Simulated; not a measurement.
**BNH₆: molecular dynamics (part 1 of 3)**

BNH₆, computed with RKS LDA/def2-SVP.

It belongs to a series of runs on one base structure; here: dynamics from the highest image of the converged band. Figures and captions count atoms from 1; the log counts them from 0 in places.

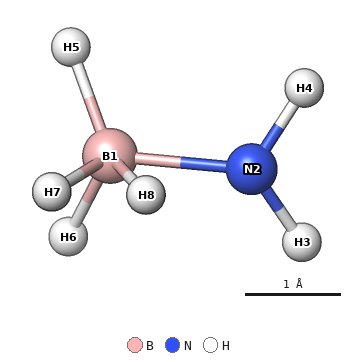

*The structure as given in the input (ball-and-stick view, seen at a tilt; atoms are numbered from 1 in the order of the input).*

The input
```yaml
crystal:
  periodic: [false, false, false]
  atoms:
    - { symbol: B, position_ang: [-0.03052, 0.22116, 0.29162] }
    - { symbol: "N", position_ang: [-0.009414, 0.076457, 1.829344] }
    - { symbol: H, position_ang: [-0.812602, -0.370608, 2.276816] }
    - { symbol: H, position_ang: [0.87695, -0.172105, 2.273954] }
    - { symbol: H, position_ang: [1.046883, 0.081215, -0.267463] }
    - { symbol: H, position_ang: [-1.03372, -0.192143, -0.270618] }
    - { symbol: H, position_ang: [-0.208568, 1.590736, 0.155047] }
    - { symbol: H, position_ang: [-0.168809, 1.320789, 1.111699] }
basis:
  gaussian: { orbitals: def2-SVP }
hamiltonian:
  xc: lda
md:
  timestep: 0.5
  n_steps: 200
  ensemble: nve
  temperature: 100.0
  initial_velocities: maxwell_boltzmann
  seed: 11983
```

Run on 1 thread of Arm Neoverse V2, 24 GiB of memory available, shared host.

Command:
```bash
dft run input.yaml --threads 1 --pin off --max-ram 2048MiB --backend cpu --events-out ev --progress --plain --runs-dir out
```

The program's output
```
Engine: dft, aarch64-unknown-linux-gnu
Functional definition: SPW92
  exchange = slater_x
  correlation = pw_c
674 factors; their error is unknown
mean field evaluation 1: about -2231.7687 eV, gradient 5.8e1 eV
mean field evaluation 2: about -2211.6921 eV, gradient 1.1e2 eV
mean field evaluation 4: about -2239.4054 eV, gradient 5.4e0 eV
mean field evaluation 8: about -2239.4663 eV, gradient 3.7e-2 eV
mean field -2239.46627299 eV, -82.2988675675 hartree, gradient 5.7e-5 eV, S^2 0.000000; 0 other end points of the search recorded, 0 dependent functions left out
the calculation of the forces begins
reference -2239.46630259 eV, -82.2988686553 hartree; 9, 9 occupied and 49, 49 virtual orbitals, 674 factors
md step     0: t =     0.00 fs  T =   100.0 K  F+E_penalty+E_count = -2239.46627299 eV  E_kin = 0.077556 eV  conserved = -2239.38871699 eV  (22 SCF iters)
these checks for a lower state are left out or cut short: starts, cluster_reference, orbital_swaps, neighbouring_geometries, increment
674 factors; their error is unknown
mean field evaluation 16: about -2239.4896 eV, gradient 9.8e-4 eV
mean field -2239.46350048 eV, -82.2987656796 hartree, gradient 1.2e-5 eV, S^2 0.000000; 0 other end points of the search recorded, 0 dependent functions left out
the calculation of the forces begins
reference -2239.46353017 eV, -82.2987667709 hartree; 9, 9 occupied and 49, 49 virtual orbitals, 674 factors
md step     1: t =     0.50 fs  T =    96.5 K  F+E_penalty+E_count = -2239.46350048 eV  E_kin = 0.074853 eV  conserved = -2239.38864732 eV  (27 SCF iters)
[... from here on the SCF iterations and repeated set-up lines of each step are left out, up to the last step ...]
md step     2: t =     1.00 fs  T =    87.2 K  F+E_penalty+E_count = -2239.45608926 eV  E_kin = 0.067594 eV  conserved = -2239.38849548 eV  (27 SCF iters)
md step     3: t =     1.50 fs  T =    74.9 K  F+E_penalty+E_count = -2239.44637371 eV  E_kin = 0.058054 eV  conserved = -2239.38831963 eV  (27 SCF iters)
md step     4: t =     2.00 fs  T =    63.1 K  F+E_penalty+E_count = -2239.43709304 eV  E_kin = 0.048916 eV  conserved = -2239.38817656 eV  (28 SCF iters)
md step     5: t =     2.50 fs  T =    54.7 K  F+E_penalty+E_count = -2239.43049227 eV  E_kin = 0.042386 eV  conserved = -2239.38810585 eV  (28 SCF iters)
md step     6: t =     3.00 fs  T =    51.0 K  F+E_penalty+E_count = -2239.42768518 eV  E_kin = 0.039563 eV  conserved = -2239.38812261 eV  (27 SCF iters)
md step     7: t =     3.50 fs  T =    51.8 K  F+E_penalty+E_count = -2239.42841013 eV  E_kin = 0.040195 eV  conserved = -2239.38821511 eV  (28 SCF iters)
md step     8: t =     4.00 fs  T =    55.3 K  F+E_penalty+E_count = -2239.43121962 eV  E_kin = 0.042872 eV  conserved = -2239.38834720 eV  (27 SCF iters)
md step     9: t =     4.50 fs  T =    58.8 K  F+E_penalty+E_count = -2239.43406507 eV  E_kin = 0.045600 eV  conserved = -2239.38846519 eV  (28 SCF iters)
md step    10: t =     5.00 fs  T =    60.1 K  F+E_penalty+E_count = -2239.43514566 eV  E_kin = 0.046631 eV  conserved = -2239.38851419 eV  (27 SCF iters)
md step    11: t =     5.50 fs  T =    58.4 K  F+E_penalty+E_count = -2239.43375748 eV  E_kin = 0.045296 eV  conserved = -2239.38846164 eV  (28 SCF iters)
md step    12: t =     6.00 fs  T =    54.7 K  F+E_penalty+E_count = -2239.43077515 eV  E_kin = 0.042455 eV  conserved = -2239.38831977 eV  (28 SCF iters)
md step    13: t =     6.50 fs  T =    51.9 K  F+E_penalty+E_count = -2239.42843454 eV  E_kin = 0.040284 eV  conserved = -2239.38815011 eV  (27 SCF iters)
md step    14: t =     7.00 fs  T =    53.3 K  F+E_penalty+E_count = -2239.42937280 eV  E_kin = 0.041336 eV  conserved = -2239.38803673 eV  (28 SCF iters)
md step    15: t =     7.50 fs  T =    61.0 K  F+E_penalty+E_count = -2239.43534582 eV  E_kin = 0.047308 eV  conserved = -2239.38803769 eV  (27 SCF iters)
md step    16: t =     8.00 fs  T =    75.1 K  F+E_penalty+E_count = -2239.44635329 eV  E_kin = 0.058206 eV  conserved = -2239.38814700 eV  (25 SCF iters)
md step    17: t =     8.50 fs  T =    93.4 K  F+E_penalty+E_count = -2239.46072907 eV  E_kin = 0.072431 eV  conserved = -2239.38829843 eV  (28 SCF iters)
md step    18: t =     9.00 fs  T =   113.1 K  F+E_penalty+E_count = -2239.47614459 eV  E_kin = 0.087737 eV  conserved = -2239.38840710 eV  (28 SCF iters)
md step    19: t =     9.50 fs  T =   132.2 K  F+E_penalty+E_count = -2239.49091079 eV  E_kin = 0.102495 eV  conserved = -2239.38841623 eV  (28 SCF iters)
md step    20: t =    10.00 fs  T =   150.3 K  F+E_penalty+E_count = -2239.50487382 eV  E_kin = 0.116555 eV  conserved = -2239.38831904 eV  (27 SCF iters)
md step    21: t =    10.50 fs  T =   169.4 K  F+E_penalty+E_count = -2239.51955357 eV  E_kin = 0.131402 eV  conserved = -2239.38815143 eV  (28 SCF iters)
md step    22: t =    11.00 fs  T =   193.0 K  F+E_penalty+E_count = -2239.53761473 eV  E_kin = 0.149645 eV  conserved = -2239.38796995 eV  (27 SCF iters)
md step    23: t =    11.50 fs  T =   224.6 K  F+E_penalty+E_count = -2239.56199743 eV  E_kin = 0.174166 eV  conserved = -2239.38783157 eV  (27 SCF iters)
md step    24: t =    12.00 fs  T =   267.2 K  F+E_penalty+E_count = -2239.59503107 eV  E_kin = 0.207249 eV  conserved = -2239.38778214 eV  (27 SCF iters)
md step    25: t =    12.50 fs  T =   322.2 K  F+E_penalty+E_count = -2239.63772896 eV  E_kin = 0.249875 eV  conserved = -2239.38785369 eV  (27 SCF iters)
md step    26: t =    13.00 fs  T =   388.4 K  F+E_penalty+E_count = -2239.68933045 eV  E_kin = 0.301265 eV  conserved = -2239.38806531 eV  (27 SCF iters)
md step    27: t =    13.50 fs  T =   462.5 K  F+E_penalty+E_count = -2239.74709285 eV  E_kin = 0.358671 eV  conserved = -2239.38842149 eV  (26 SCF iters)
md step    28: t =    14.00 fs  T =   538.3 K  F+E_penalty+E_count = -2239.80636715 eV  E_kin = 0.417470 eV  conserved = -2239.38889743 eV  (27 SCF iters)
md step    29: t =    14.50 fs  T =   608.3 K  F+E_penalty+E_count = -2239.86116049 eV  E_kin = 0.471758 eV  conserved = -2239.38940240 eV  (27 SCF iters)
md step    30: t =    15.00 fs  T =   665.2 K  F+E_penalty+E_count = -2239.90566401 eV  E_kin = 0.515932 eV  conserved = -2239.38973183 eV  (27 SCF iters)
md step    31: t =    15.50 fs  T =   706.2 K  F+E_penalty+E_count = -2239.93728651 eV  E_kin = 0.547705 eV  conserved = -2239.38958131 eV  (27 SCF iters)
md step    32: t =    16.00 fs  T =   737.5 K  F+E_penalty+E_count = -2239.96072464 eV  E_kin = 0.571968 eV  conserved = -2239.38875691 eV  (27 SCF iters)
md step    33: t =    16.50 fs  T =   776.6 K  F+E_penalty+E_count = -2239.98989026 eV  E_kin = 0.602312 eV  conserved = -2239.38757802 eV  (27 SCF iters)
md step    34: t =    17.00 fs  T =   845.2 K  F+E_penalty+E_count = -2240.04246145 eV  E_kin = 0.655483 eV  conserved = -2239.38697837 eV  (27 SCF iters)
md step    35: t =    17.50 fs  T =   952.7 K  F+E_penalty+E_count = -2240.12662025 eV  E_kin = 0.738870 eV  conserved = -2239.38774984 eV  (24 SCF iters)
md step    36: t =    18.00 fs  T =  1084.5 K  F+E_penalty+E_count = -2240.23066239 eV  E_kin = 0.841073 eV  conserved = -2239.38958943 eV  (27 SCF iters)
md step    37: t =    18.50 fs  T =  1207.4 K  F+E_penalty+E_count = -2240.32773099 eV  E_kin = 0.936398 eV  conserved = -2239.39133289 eV  (27 SCF iters)
md step    38: t =    19.00 fs  T =  1289.6 K  F+E_penalty+E_count = -2240.39227877 eV  E_kin = 1.000198 eV  conserved = -2239.39208096 eV  (26 SCF iters)
md step    39: t =    19.50 fs  T =  1317.0 K  F+E_penalty+E_count = -2240.41315027 eV  E_kin = 1.021394 eV  conserved = -2239.39175604 eV  (26 SCF iters)
md step    40: t =    20.00 fs  T =  1295.1 K  F+E_penalty+E_count = -2240.39520707 eV  E_kin = 1.004404 eV  conserved = -2239.39080262 eV  (27 SCF iters)
md step    41: t =    20.50 fs  T =  1242.3 K  F+E_penalty+E_count = -2240.35314999 eV  E_kin = 0.963443 eV  conserved = -2239.38970662 eV  (27 SCF iters)
md step    42: t =    21.00 fs  T =  1180.4 K  F+E_penalty+E_count = -2240.30426090 eV  E_kin = 0.915485 eV  conserved = -2239.38877598 eV  (27 SCF iters)
md step    43: t =    21.50 fs  T =  1128.7 K  F+E_penalty+E_count = -2240.26351195 eV  E_kin = 0.875368 eV  conserved = -2239.38814349 eV  (27 SCF iters)
md step    44: t =    22.00 fs  T =  1100.4 K  F+E_penalty+E_count = -2240.24126852 eV  E_kin = 0.853433 eV  conserved = -2239.38783567 eV  (28 SCF iters)
md step    45: t =    22.50 fs  T =  1102.2 K  F+E_penalty+E_count = -2240.24267257 eV  E_kin = 0.854840 eV  conserved = -2239.38783209 eV  (27 SCF iters)
md step    46: t =    23.00 fs  T =  1134.3 K  F+E_penalty+E_count = -2240.26783590 eV  E_kin = 0.879736 eV  conserved = -2239.38810019 eV  (27 SCF iters)
md step    47: t =    23.50 fs  T =  1191.0 K  F+E_penalty+E_count = -2240.31231352 eV  E_kin = 0.923707 eV  conserved = -2239.38860696 eV  (28 SCF iters)
md step    48: t =    24.00 fs  T =  1261.5 K  F+E_penalty+E_count = -2240.36767289 eV  E_kin = 0.978362 eV  conserved = -2239.38931130 eV  (27 SCF iters)
md step    49: t =    24.50 fs  T =  1330.8 K  F+E_penalty+E_count = -2240.42226462 eV  E_kin = 1.032125 eV  conserved = -2239.39013973 eV  (27 SCF iters)
md step    50: t =    25.00 fs  T =  1381.7 K  F+E_penalty+E_count = -2240.46256239 eV  E_kin = 1.071619 eV  conserved = -2239.39094331 eV  (27 SCF iters)
md step    51: t =    25.50 fs  T =  1398.0 K  F+E_penalty+E_count = -2240.47569025 eV  E_kin = 1.084237 eV  conserved = -2239.39145319 eV  (27 SCF iters)
md step    52: t =    26.00 fs  T =  1369.8 K  F+E_penalty+E_count = -2240.45368928 eV  E_kin = 1.062382 eV  conserved = -2239.39130691 eV  (26 SCF iters)
md step    53: t =    26.50 fs  T =  1300.5 K  F+E_penalty+E_count = -2240.39890550 eV  E_kin = 1.008638 eV  conserved = -2239.39026739 eV  (23 SCF iters)
md step    54: t =    27.00 fs  T =  1210.0 K  F+E_penalty+E_count = -2240.32706626 eV  E_kin = 0.938435 eV  conserved = -2239.38863150 eV  (26 SCF iters)
md step    55: t =    27.50 fs  T =  1128.2 K  F+E_penalty+E_count = -2240.26238834 eV  E_kin = 0.875022 eV  conserved = -2239.38736641 eV  (26 SCF iters)
md step    56: t =    28.00 fs  T =  1078.0 K  F+E_penalty+E_count = -2240.22346253 eV  E_kin = 0.836050 eV  conserved = -2239.38741280 eV  (26 SCF iters)
md step    57: t =    28.50 fs  T =  1058.9 K  F+E_penalty+E_count = -2240.20996069 eV  E_kin = 0.821270 eV  conserved = -2239.38869094 eV  (26 SCF iters)
md step    58: t =    29.00 fs  T =  1048.8 K  F+E_penalty+E_count = -2240.20358772 eV  E_kin = 0.813420 eV  conserved = -2239.39016780 eV  (26 SCF iters)
md step    59: t =    29.50 fs  T =  1020.7 K  F+E_penalty+E_count = -2240.18251521 eV  E_kin = 0.791609 eV  conserved = -2239.39090581 eV  (27 SCF iters)
md step    60: t =    30.00 fs  T =   959.9 K  F+E_penalty+E_count = -2240.13517936 eV  E_kin = 0.744471 eV  conserved = -2239.39070847 eV  (27 SCF iters)
md step    61: t =    30.50 fs  T =   869.0 K  F+E_penalty+E_count = -2240.06389947 eV  E_kin = 0.673981 eV  conserved = -2239.38991798 eV  (27 SCF iters)
md step    62: t =    31.00 fs  T =   762.5 K  F+E_penalty+E_count = -2239.98034719 eV  E_kin = 0.591375 eV  conserved = -2239.38897175 eV  (26 SCF iters)
md step    63: t =    31.50 fs  T =   658.7 K  F+E_penalty+E_count = -2239.89904632 eV  E_kin = 0.510877 eV  conserved = -2239.38816940 eV  (26 SCF iters)
md step    64: t =    32.00 fs  T =   573.7 K  F+E_penalty+E_count = -2239.83259564 eV  E_kin = 0.444944 eV  conserved = -2239.38765174 eV  (26 SCF iters)
md step    65: t =    32.50 fs  T =   518.0 K  F+E_penalty+E_count = -2239.78922772 eV  E_kin = 0.401768 eV  conserved = -2239.38745929 eV  (27 SCF iters)
md step    66: t =    33.00 fs  T =   495.6 K  F+E_penalty+E_count = -2239.77198115 eV  E_kin = 0.384393 eV  conserved = -2239.38758857 eV  (27 SCF iters)
md step    67: t =    33.50 fs  T =   503.7 K  F+E_penalty+E_count = -2239.77867886 eV  E_kin = 0.390657 eV  conserved = -2239.38802214 eV  (27 SCF iters)
md step    68: t =    34.00 fs  T =   533.2 K  F+E_penalty+E_count = -2239.80226252 eV  E_kin = 0.413534 eV  conserved = -2239.38872886 eV  (27 SCF iters)
md step    69: t =    34.50 fs  T =   569.7 K  F+E_penalty+E_count = -2239.83148375 eV  E_kin = 0.441853 eV  conserved = -2239.38963025 eV  (28 SCF iters)
md step    70: t =    35.00 fs  T =   595.6 K  F+E_penalty+E_count = -2239.85245679 eV  E_kin = 0.461924 eV  conserved = -2239.39053315 eV  (28 SCF iters)
md step    71: t =    35.50 fs  T =   594.4 K  F+E_penalty+E_count = -2239.85202510 eV  E_kin = 0.460961 eV  conserved = -2239.39106399 eV  (23 SCF iters)
md step    72: t =    36.00 fs  T =   558.2 K  F+E_penalty+E_count = -2239.82366436 eV  E_kin = 0.432924 eV  conserved = -2239.39074053 eV  (26 SCF iters)
md step    73: t =    36.50 fs  T =   496.4 K  F+E_penalty+E_count = -2239.77438807 eV  E_kin = 0.385023 eV  conserved = -2239.38936513 eV  (27 SCF iters)
md step    74: t =    37.00 fs  T =   437.2 K  F+E_penalty+E_count = -2239.72662253 eV  E_kin = 0.339037 eV  conserved = -2239.38758570 eV  (28 SCF iters)
md step    75: t =    37.50 fs  T =   413.7 K  F+E_penalty+E_count = -2239.70762016 eV  E_kin = 0.320846 eV  conserved = -2239.38677456 eV  (28 SCF iters)
md step    76: t =    38.00 fs  T =   440.5 K  F+E_penalty+E_count = -2239.72937987 eV  E_kin = 0.341645 eV  conserved = -2239.38773509 eV  (27 SCF iters)
md step    77: t =    38.50 fs  T =   499.8 K  F+E_penalty+E_count = -2239.77735015 eV  E_kin = 0.387627 eV  conserved = -2239.38972332 eV  (26 SCF iters)
md step    78: t =    39.00 fs  T =   554.1 K  F+E_penalty+E_count = -2239.82099448 eV  E_kin = 0.429706 eV  conserved = -2239.39128817 eV  (25 SCF iters)
md step    79: t =    39.50 fs  T =   571.6 K  F+E_penalty+E_count = -2239.83494197 eV  E_kin = 0.443278 eV  conserved = -2239.39166414 eV  (26 SCF iters)
md step    80: t =    40.00 fs  T =   541.8 K  F+E_penalty+E_count = -2239.81122506 eV  E_kin = 0.420199 eV  conserved = -2239.39102614 eV  (26 SCF iters)
md step    81: t =    40.50 fs  T =   474.3 K  F+E_penalty+E_count = -2239.75778977 eV  E_kin = 0.367867 eV  conserved = -2239.38992313 eV  (26 SCF iters)
md step    82: t =    41.00 fs  T =   389.2 K  F+E_penalty+E_count = -2239.69065842 eV  E_kin = 0.301845 eV  conserved = -2239.38881336 eV  (27 SCF iters)
md step    83: t =    41.50 fs  T =   307.9 K  F+E_penalty+E_count = -2239.62676178 eV  E_kin = 0.238816 eV  conserved = -2239.38794604 eV  (27 SCF iters)
md step    84: t =    42.00 fs  T =   247.9 K  F+E_penalty+E_count = -2239.57969393 eV  E_kin = 0.192275 eV  conserved = -2239.38741941 eV  (27 SCF iters)
md step    85: t =    42.50 fs  T =   219.9 K  F+E_penalty+E_count = -2239.55783142 eV  E_kin = 0.170573 eV  conserved = -2239.38725828 eV  (27 SCF iters)
md step    86: t =    43.00 fs  T =   227.3 K  F+E_penalty+E_count = -2239.56373765 eV  E_kin = 0.176278 eV  conserved = -2239.38745922 eV  (27 SCF iters)
md step    87: t =    43.50 fs  T =   265.8 K  F+E_penalty+E_count = -2239.59417317 eV  E_kin = 0.206175 eV  conserved = -2239.38799851 eV  (27 SCF iters)
md step    88: t =    44.00 fs  T =   324.6 K  F+E_penalty+E_count = -2239.64057874 eV  E_kin = 0.251772 eV  conserved = -2239.38880706 eV  (27 SCF iters)
md step    89: t =    44.50 fs  T =   387.7 K  F+E_penalty+E_count = -2239.69039716 eV  E_kin = 0.300681 eV  conserved = -2239.38971631 eV  (23 SCF iters)
md step    90: t =    45.00 fs  T =   437.9 K  F+E_penalty+E_count = -2239.72999412 eV  E_kin = 0.339594 eV  conserved = -2239.39040043 eV  (26 SCF iters)
md step    91: t =    45.50 fs  T =   463.5 K  F+E_penalty+E_count = -2239.74987492 eV  E_kin = 0.359473 eV  conserved = -2239.39040155 eV  (26 SCF iters)
md step    92: t =    46.00 fs  T =   466.9 K  F+E_penalty+E_count = -2239.75147058 eV  E_kin = 0.362079 eV  conserved = -2239.38939121 eV  (26 SCF iters)
md step    93: t =    46.50 fs  T =   468.9 K  F+E_penalty+E_count = -2239.75132388 eV  E_kin = 0.363653 eV  conserved = -2239.38767066 eV  (26 SCF iters)
md step    94: t =    47.00 fs  T =   502.0 K  F+E_penalty+E_count = -2239.77570683 eV  E_kin = 0.389336 eV  conserved = -2239.38637070 eV  (25 SCF iters)
md step    95: t =    47.50 fs  T =   589.5 K  F+E_penalty+E_count = -2239.84383979 eV  E_kin = 0.457203 eV  conserved = -2239.38663647 eV  (26 SCF iters)
md step    96: t =    48.00 fs  T =   726.4 K  F+E_penalty+E_count = -2239.95173827 eV  E_kin = 0.563332 eV  conserved = -2239.38840588 eV  (26 SCF iters)
md step    97: t =    48.50 fs  T =   880.3 K  F+E_penalty+E_count = -2240.07319355 eV  E_kin = 0.682731 eV  conserved = -2239.39046227 eV  (26 SCF iters)
md step    98: t =    49.00 fs  T =  1012.7 K  F+E_penalty+E_count = -2240.17711875 eV  E_kin = 0.785432 eV  conserved = -2239.39168669 eV  (26 SCF iters)
md step    99: t =    49.50 fs  T =  1099.1 K  F+E_penalty+E_count = -2240.24423581 eV  E_kin = 0.852421 eV  conserved = -2239.39181458 eV  (26 SCF iters)
md step   100: t =    50.00 fs  T =  1135.5 K  F+E_penalty+E_count = -2240.27186629 eV  E_kin = 0.880673 eV  conserved = -2239.39119368 eV  (26 SCF iters)
md step   101: t =    50.50 fs  T =  1133.5 K  F+E_penalty+E_count = -2240.26934790 eV  E_kin = 0.879063 eV  conserved = -2239.39028512 eV  (26 SCF iters)
md step   102: t =    51.00 fs  T =  1111.1 K  F+E_penalty+E_count = -2240.25110507 eV  E_kin = 0.861689 eV  conserved = -2239.38941562 eV  (26 SCF iters)
md step   103: t =    51.50 fs  T =  1086.5 K  F+E_penalty+E_count = -2240.23136780 eV  E_kin = 0.842610 eV  conserved = -2239.38875751 eV  (26 SCF iters)
md step   104: t =    52.00 fs  T =  1073.8 K  F+E_penalty+E_count = -2240.22116905 eV  E_kin = 0.832783 eV  conserved = -2239.38838615 eV  (26 SCF iters)
md step   105: t =    52.50 fs  T =  1081.3 K  F+E_penalty+E_count = -2240.22691161 eV  E_kin = 0.838578 eV  conserved = -2239.38833315 eV  (26 SCF iters)
md step   106: t =    53.00 fs  T =  1110.3 K  F+E_penalty+E_count = -2240.24974576 eV  E_kin = 0.861133 eV  conserved = -2239.38861230 eV  (26 SCF iters)
md step   107: t =    53.50 fs  T =  1155.5 K  F+E_penalty+E_count = -2240.28536659 eV  E_kin = 0.896149 eV  conserved = -2239.38921749 eV  (24 SCF iters)
md step   108: t =    54.00 fs  T =  1204.5 K  F+E_penalty+E_count = -2240.32427440 eV  E_kin = 0.934186 eV  conserved = -2239.39008816 eV  (26 SCF iters)
```

Timing: the LDA/def2-SVP dynamics run behind this (8 atoms in its input) took 1.9 min (wall time) on one thread of Arm Neoverse V2. The machine was shared, so the time is rough. The program was a development build.
